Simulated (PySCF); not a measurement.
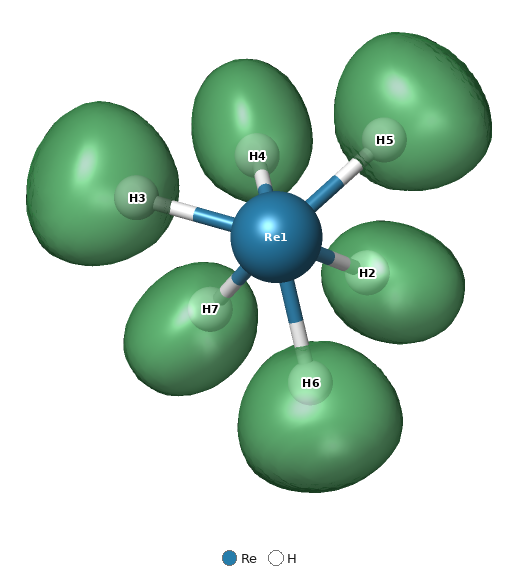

The picture shows: H6Re (charge +1). Isosurface of the ELF at 0.85 (green), seen across its widest extent. Core shells and regions of very low density are left out.

Core potentials replace the inner electrons of Re.

Method: PySCF, RKS BP86, Re def2-SVP with ECP60, H def2-SVP; non-relativistic Hamiltonian with scalar-relativistic core potentials where named; density fitting.

Input

```
mol = gto.M(atom='''
Re    -0.39721     0.40043    -0.40855
H     -0.07689     0.07817     1.13491
H      0.49671    -0.49407    -1.42994
H      1.14230     0.07215    -0.07505
H      0.49183     1.42881     0.48224
H     -1.42791    -0.48723     0.48072
H     -0.07274    -1.14042    -0.07711''',
    basis={'Re': 'def2-SVP', 'H': 'def2-SVP'},
    ecp={'Re': 'def2-SVP'},
    charge=1, spin=0)
mf = dft.RKS(mol, xc='B88,P86')
mf.grids.atom_grid = (75, 302)  # f atoms: at least (60, 302), unpruned
mf = mf.density_fit()  # Re def2-universal-JKFIT, H def2-universal-JKFIT
mf.conv_tol = 1e-09; mf.max_cycle = 55
mf.kernel(dm0)
```

Command:

```sh
OMP_NUM_THREADS=2 python run.py
```

> Where are the electrons localised?

The ELF exceeds this value in six regions around hydrogen nuclei.

Values along some short contacts:
Re–H (1.61 Å): the ELF climbs to about 1 towards the hydrogen.

Cost: the PySCF run behind this (7 atoms in its input) needed 4 s of wall time on 2 threads of Intel Xeon 6975P-C (Granite Rapids). The host was shared with other jobs, which can slow a run.
